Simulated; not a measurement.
# Rb on the Au(111) surface

Rb atoms on one face of an Au(111) slab of four planes, one for every four atoms of the outermost plane. The atoms were relaxed with PBEsol. Deeper planes are drawn paler.

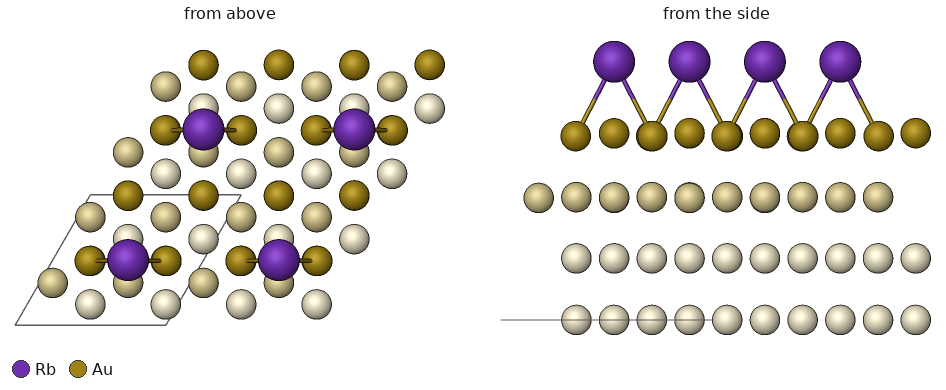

Each Rb sits on a bridge between two atoms, 2.79 Å above the outermost plane of Au, with Rb–Au distances of 3.20 Å. Whether another site would be lower in energy isn't told by this run.

The run (relaxation of atoms and DOS, PBEsol, RbAu16, 17 atoms, k-mesh 6×6×1, cutoff 420 eV) took 2 min on 4 threads of AMD EPYC 9R45 (Zen 5), shared host.
